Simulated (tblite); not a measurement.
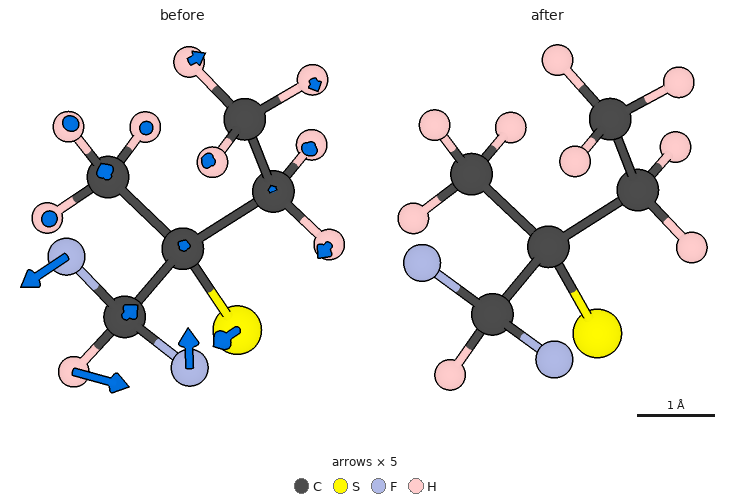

The structure of C$_{5}$H$_{9}$F$_{2}$S (charge −1) before (left) and after (right) a relaxation, at one scale. The blue arrows give the displacements, magnified 5 times.

Style: ball-and-stick. Shown from a free direction.

These are results of tblite, GFN2-xTB geometry optimisation, gas phase, not measurements. 

Q: Summarise the run.

A: An H atom moves most after the best rigid fit: 0.17 Å. Largest moves by element: H 0.17 Å, F 0.16 Å, S 0.12 Å, C 0.06 Å. Near-neighbour distances that change, for instance: C–S 1.890 → 1.821 Å, C–C 1.553 → 1.523 Å, C–H 1.113 → 1.091 Å, C–F 1.370 → 1.388 Å. Among the angles between lasting bonds that change: C–C–S 104.5° → 109.2°, C–C–F 109.3° → 114.1°, S–C–C 109.8° → 105.2°. Over 42 geometry steps the energy falls by 0.203 eV.
